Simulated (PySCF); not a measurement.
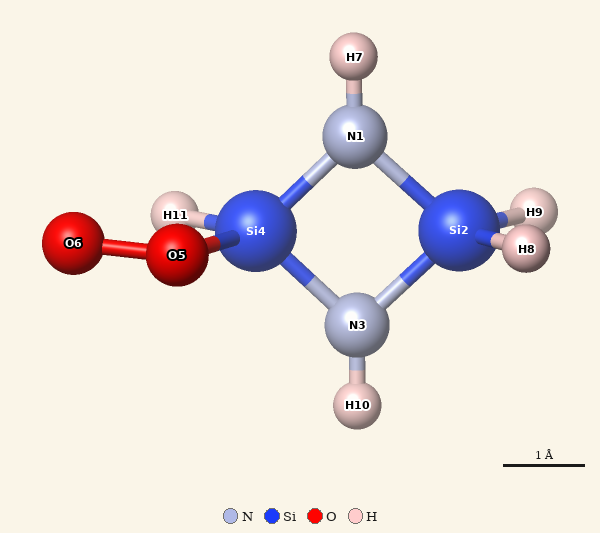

The structure as given in the input (ball-and-stick view, seen at a tilt; atoms are numbered from 1 in the order of the input). Bond lengths as drawn: H–N 1.01 Å, H–Si 1.48 to 1.49 Å, N–Si 1.73 to 1.75 Å, O–O 1.31 Å and O–Si 1.74 Å.

Si2N2H5O2: EPR calculation

- system: Si2N2H5O2, multiplicity 2
- method: UKS BHandHLYP, IGLO-III on N O Si, pcH-1 on H, non-relativistic, mean-field spin-orbit, GIAO (PySCF 2.14.0)

The input:
```
{"job": {"kind": "epr", "xc": "BHandHLYP"}, "charge": 0, "multiplicity": 2}
N      0.856597     0.644168    -0.624872
Si     1.046033    -1.097636    -0.566871
N     -0.548638    -1.119789     0.161333
Si    -0.708757     0.597201     0.100528
O     -0.734306     1.303516     1.694768
O     -1.635040     2.248593     1.840454
H      1.447780     1.393275    -0.952234
H      2.159932    -1.604350     0.290152
H      1.149687    -1.770377    -1.896236
H     -1.132192    -1.856290     0.528517
H     -1.868260     1.232884    -0.565424
```

The first line tells a small driver script what to run in PySCF; the rest is the geometry in Å.

Launched with:
```bash
OMP_NUM_THREADS=1 python <driver script> task.json out
```

Output:
```
UKS, coarse grid
  cycle   1  E = -841.83057714  |g| = 4.42e-01
  cycle   2  E = -841.87139758  |g| = 4.10e-01
  cycle   3  E = -841.93125279  |g| = 8.91e-02
  cycle   4  E = -841.93447788  |g| = 6.04e-02
  cycle   5  E = -841.93594519  |g| = 1.43e-02
  cycle   6  E = -841.93625652  |g| = 1.09e-02
  cycle   7  E = -841.93637722  |g| = 5.26e-03
  cycle   8  E = -841.93643647  |g| = 2.34e-03
  cycle   9  E = -841.93644443  |g| = 6.34e-04
UKS, final grid
  cycle   1  E = -841.93643624  |g| = 4.60e-04
  cycle   2  E = -841.93643644  |g| = 4.18e-04
  cycle   3  E = -841.93643655  |g| = 1.86e-04
  cycle   4  E = -841.93643669  |g| = 1.59e-04
  cycle   5  E = -841.93643675  |g| = 9.17e-05
  cycle   6  E = -841.93643679  |g| = 8.46e-05
  cycle   7  E = -841.93643687  |g| = 7.14e-05
  cycle   8  E = -841.93643695  |g| = 5.51e-05
  cycle   9  E = -841.93643705  |g| = 2.92e-05
  cycle  10  E = -841.93643706  |g| = 2.06e-05
E = -841.93643706 Eh   <S^2> = 0.7578 (exact 0.7500)
g shifts (ppm)      1          2          3
  rmc          -354       -354       -354
  gc            -23         64         63
  oz_so           4       6054      52105
  total        -372       5765      51814
hyperfine (MHz)  atom isotope    a_iso     a_fc   dipolar eigenvalues
    0   14N       1.05       1.05     -0.32     -0.30      0.62
    1  29Si       0.20       0.20     -0.25     -0.04      0.29
    2   14N       0.72       0.72     -0.26     -0.23      0.49
    3  29Si      14.20      14.20     -0.79      0.03      0.76
    4   17O     -42.16     -42.16    -96.40     45.42     50.98
    5   17O     -80.83     -80.83   -252.03    124.42    127.61
    6    1H      -0.36      -0.36     -1.46     -1.08      2.53
    7    1H      -0.06      -0.06     -0.58     -0.57      1.15
    8    1H      -0.48      -0.48     -0.44     -0.39      0.83
    9    1H      -0.25      -0.25     -1.38     -1.13      2.51
   10    1H      -2.07      -2.07     -3.93     -3.53      7.46
```

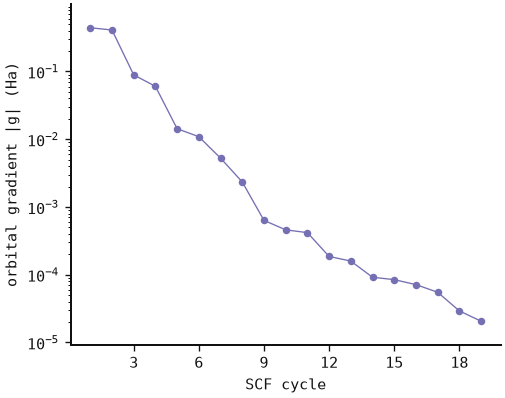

Convergence of the self-consistent field: orbital gradient |g| against the SCF cycle. All cycles printed in the log are drawn one after another.

Summary:

```json
{"quantity": "outcome", "value": "converged"}
{"quantity": "total energy", "value": "−841.936437 hartree"}
{"quantity": "⟨S²⟩", "value": "0.758"}
{"quantity": "isotropic g", "value": "2.0214"}
{"quantity": "hardware", "value": "1 CPU thread, shared host"}
{"quantity": "wall time", "value": "76 s"}
{"quantity": "peak memory", "value": "1.1 GiB"}
```

Notes:

Checks after the run noted: orbitally degenerate or nearly so: second-order g, spin-orbit hyperfine and D do not apply.

Hardware used: one thread of Arm Neoverse V1. The machine was shared with other jobs.
